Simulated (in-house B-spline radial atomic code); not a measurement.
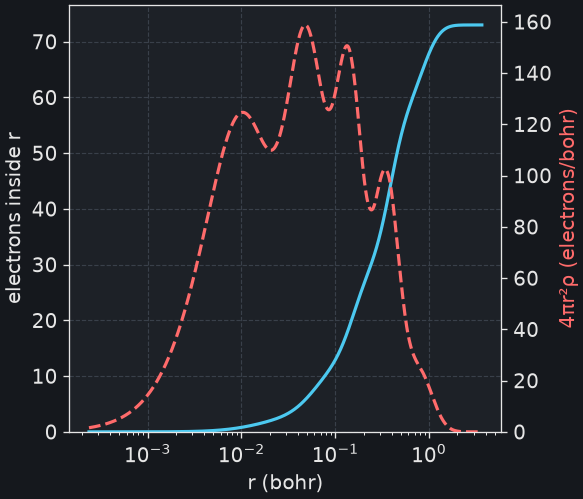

The polonium ion Po¹¹⁺ in the configuration [Xe] 4f14 5d5 (open shells shared over both j by 2j + 1). Level of theory: Dirac-Hartree-Fock, average of configuration, Fermi nucleus, basis-set limit. Computed with an in-house B-spline radial code.

The plot shows the number of electrons inside radius r (solid) and the radial density 4πr²ρ (dashed).

Describe it and give its main numbers.

The count levels off at 73 electrons. Half of them lie within 0.310 bohr, 90 % within 0.886 bohr and 99 % within 1.47 bohr. The radial density has minima at 0.021, 0.085 and 0.24 bohr, where the count stands at 2.0, 11.0 and 30.3; these part the shells that the density resolves.

Cost: the run behind this took 0.92 s of wall time on one thread (processor not recorded).
